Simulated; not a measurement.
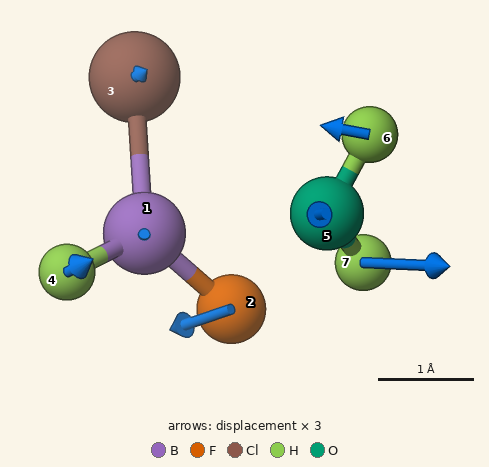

This is a relaxation of BH3OClF. The starting structure is drawn; blue arrows show the displacements, 3 times their true length. The two geometries are superimposed by the best rigid fit.

The picture is a ball-and-stick view, seen at a tilt.

The run was meant to prepare an end point of a later path (reaction) calculation, from a guessed geometry; whether the relaxed structure still is that end point isn't judged here.

Theory: RHF/def2-SVPD. Settings: no spin polarisation; force threshold 0.03 eV/Å; at most 50 steps.

Q: What happened in the run?

A: After 10 accepted moves (12 points after the start) the energy has fallen by 0.101 eV. Largest force component: 1.1 eV/Å at the start, 0.024 eV/Å at the end. The line search rejected the trial steps at points 1, 5 of the run, counted from 0. The atom that moves furthest after the best rigid fit is H7 (0.42 Å). Largest moves by element: H 0.42 Å, F 0.32 Å, O 0.17 Å, Cl 0.07 Å, B 0.03 Å. Some distances before and after: O5–H7 0.968 → 0.945 Å, B1–Cl3 1.769 → 1.781 Å, B1–F2 1.317 → 1.311 Å. Cost: 21 s on 2 threads of Arm Neoverse V1, on a shared host, peak memory 0.23 GiB.

Limits of the set-up: Hartree-Fock leaves out electron correlation.
